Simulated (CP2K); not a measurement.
# Piperazine: bond lengths and angles

Piperazine (C₄H₁₀N₂), its geometry optimised with PBE in CP2K. Hydrogen atoms carry no label.

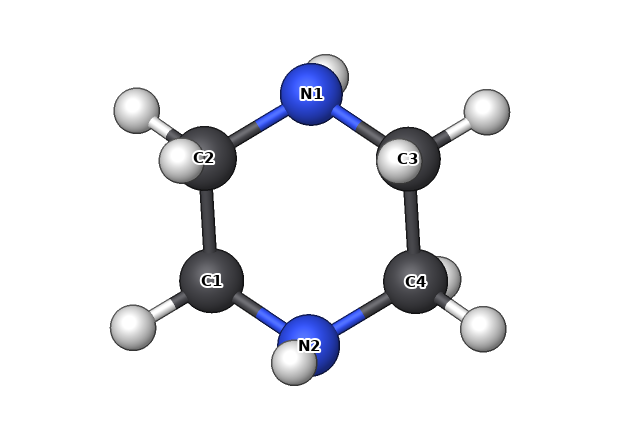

The atoms other than hydrogen don't lie in one plane. Among the bonds without hydrogen the shortest is a C–N bond with 1.472 Å, the longest a C–C bond with 1.537 Å.

| bond | length (Å) |
| --- | --- |
| C1–C2 | 1.537 |
| C1–N2 | 1.473 |
| C2–N1 | 1.472 |
| N1–C3 | 1.473 |
| C3–C4 | 1.537 |
| C4–N2 | 1.472 |

| angle | degrees |
| --- | --- |
| C2–C1–N2 | 113.7 |
| C1–C2–N1 | 113.7 |
| C2–N1–C3 | 111.4 |
| N1–C3–C4 | 113.7 |
| C3–C4–N2 | 113.7 |
| C1–N2–C4 | 111.4 |

The run (CP2K, relaxation, PBE, C4H10N2, 16 atoms, basis TZV2P-MOLOPT) took 4.7 min on 2 threads of Arm Neoverse N1, shared host.
